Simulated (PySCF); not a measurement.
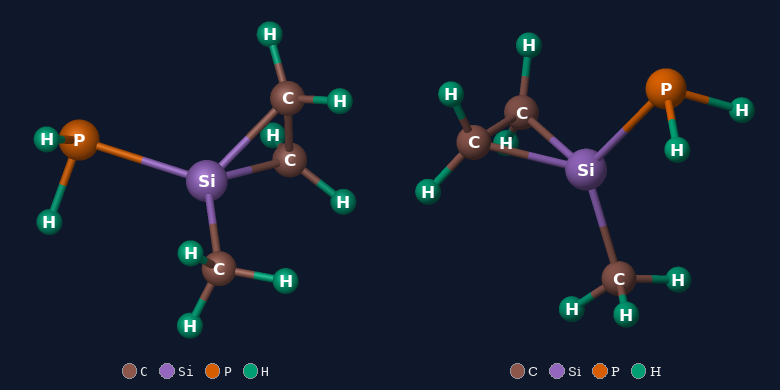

The same structure drawn twice, from different directions.

The geometry was computed by an optimisation with PBE0-D3(BJ)/def2-SVP. No frequency run is at hand to confirm it as a minimum.

Which formula does it have?

C₃H₉PSi, 14 atoms: 3 carbon, 9 hydrogen, 1 phosphorus and 1 silicon.

Write the SMILES.

C[Si]1(P)CC1

The parts below concern this one geometry. Atoms keep their numbers from picture to picture.

**Geometry**

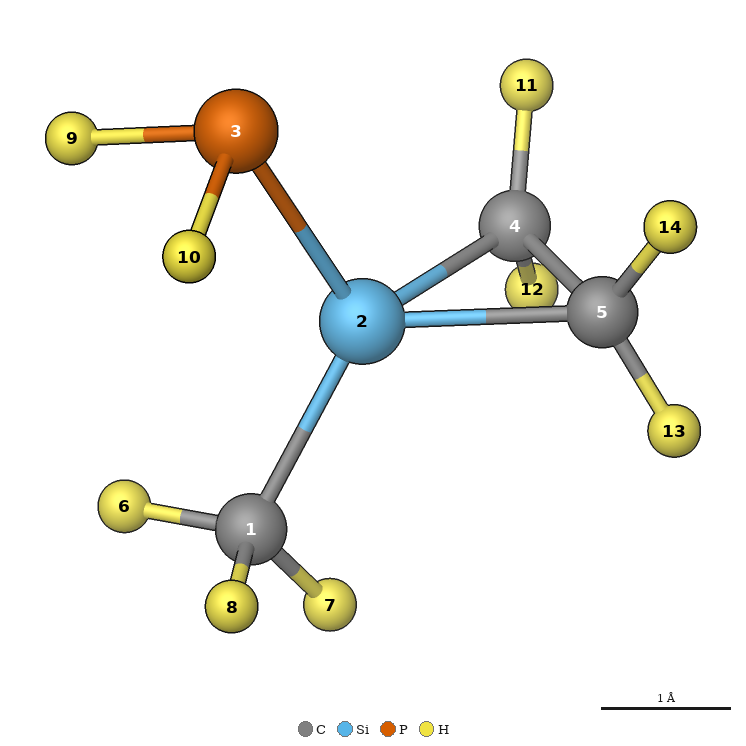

Atoms carry their numbers in the input. No frequency run is at hand to confirm it as a minimum.

Give these bond angles: C1–Si2–P3, C1–Si2–C4, C1–Si2–C5, Si2–C1–H7, Si2–P3–H9, Si2–P3–H10, Si2–C4–H11, Si2–C4–H12, Si2–C5–H14, C4–C5–H14, C5–C4–H11, C5–C4–H12.

```json
{"angle": "C1–Si2–P3", "degrees": "119.7"}
{"angle": "C1–Si2–C4", "degrees": "119.7"}
{"angle": "C1–Si2–C5", "degrees": "119.4"}
{"angle": "Si2–C1–H7", "degrees": "109.7"}
{"angle": "Si2–P3–H9", "degrees": "95.0"}
{"angle": "Si2–P3–H10", "degrees": "94.9"}
{"angle": "Si2–C4–H11", "degrees": "119.6"}
{"angle": "Si2–C4–H12", "degrees": "118.9"}
{"angle": "Si2–C5–H14", "degrees": "119.8"}
{"angle": "C4–C5–H14", "degrees": "116.6"}
{"angle": "C5–C4–H11", "degrees": "116.6"}
{"angle": "C5–C4–H12", "degrees": "116.5"}
```

**NMR shielding**

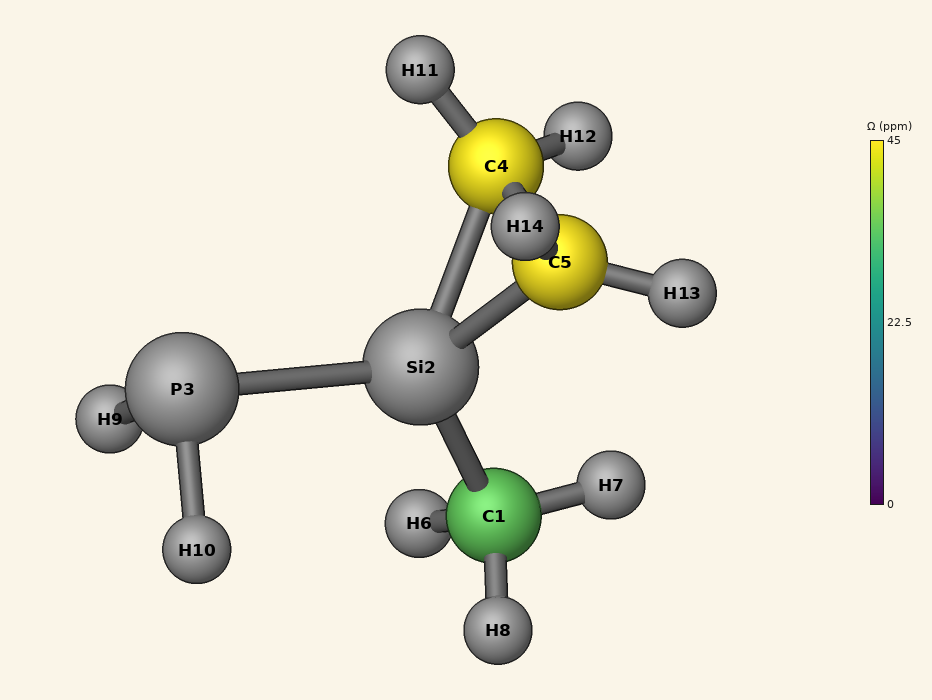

The C atoms are coloured by the span of their shielding tensor. No frequency run is at hand to confirm it as a minimum. Properties computed with GIAO B3LYP/pcSseg-1 NMR shielding, non-relativistic, gas phase (PySCF 2.14.0). Principal shieldings σ11 ≤ σ22 ≤ σ33, span Ω = σ33 − σ11, skew κ = 3(σiso − σ22)/Ω.

Give the shielding tensors of the C atoms.

| atom | σ11 | σ22 | σ33 | σiso | Ω | κ |
| --- | --- | --- | --- | --- | --- | --- |
| C1 | 164.1 | 176.0 | 198.4 | 179.5 | 34.3 | 0.31 |
| C4 | 161.9 | 175.2 | 206.3 | 181.1 | 44.4 | 0.40 |
| C5 | 162.2 | 175.3 | 207.0 | 181.5 | 44.8 | 0.41 |

Shieldings and span in ppm.

**Ring current**

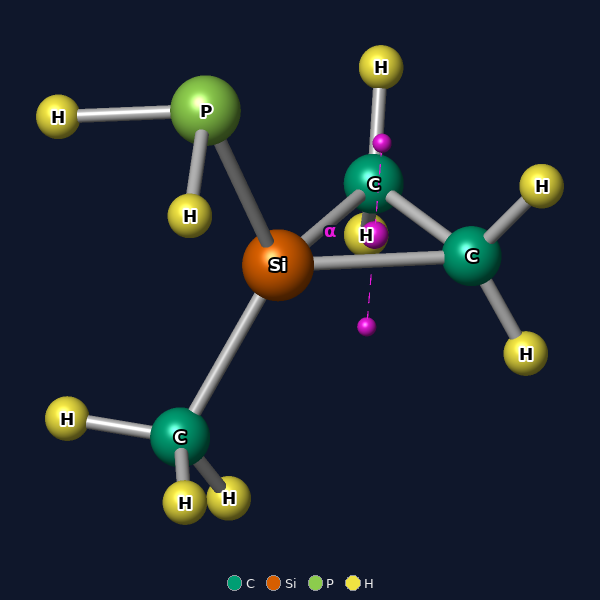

The small points mark where nucleus-independent chemical shifts (NICS) were computed: at the centre of each lettered ring and 1 Å above and below it. No frequency run is at hand to confirm it as a minimum. Method: GIAO KT3/pcSseg-1 NMR shielding, non-relativistic, gas phase (PySCF 2.14.0).

Give NICS(0), NICS(1) and the out-of-plane component NICS(1)zz for each ring (means of the two sides).

```csv
ring,members,NICS(0),NICS(1),NICS(1)zz
α,C2Si,−26.2,−7.3,−15.1
```

Values in ppm.

**Dipole moment**

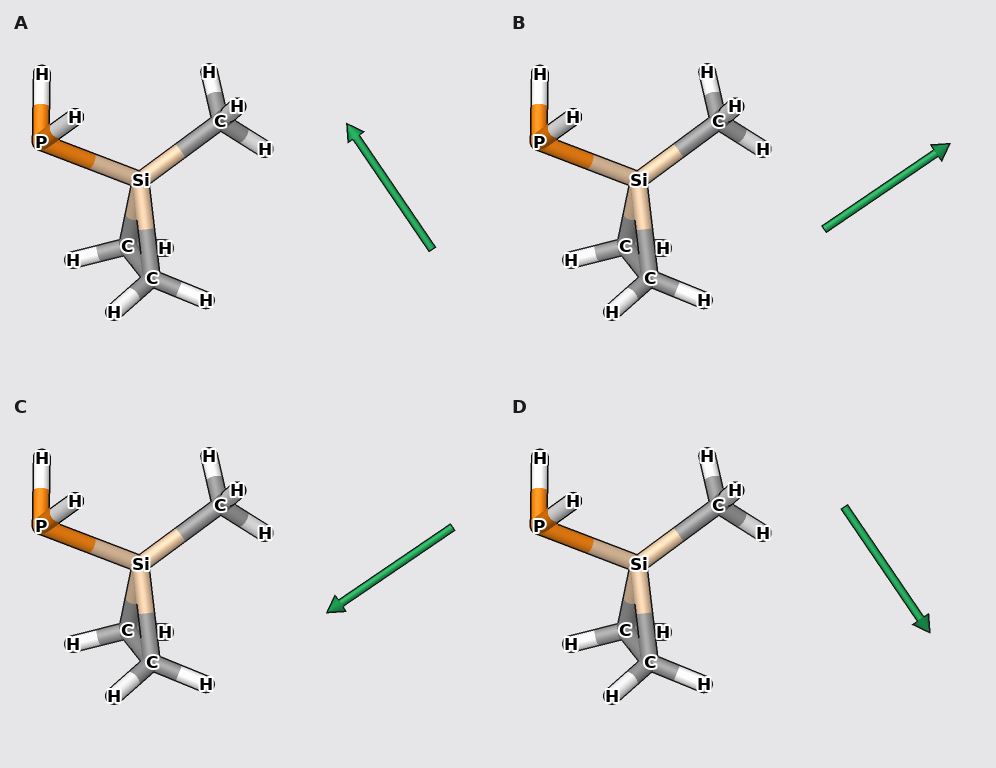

The same molecule four times, each with an arrow. No frequency run is at hand to confirm it as a minimum. Properties computed with B3LYP/pcSseg-1, gas phase (PySCF 2.14.0).

Which arrow points along the dipole moment, from the negative to the positive end?

B. The dipole moment is 1.56 D.

Wall-clock times with 14 atoms in the input: B3LYP/pcSseg-1 NMR shielding, 12 s; KT3/pcSseg-1 NMR shielding, 17 s; PBE0-D3(BJ)/def2-SVP geometry optimisation, 45 s. They ran on one thread of Intel Xeon Platinum 8488C. Each time covers all that its run computed. The hosts were shared with other jobs, which can slow a run.
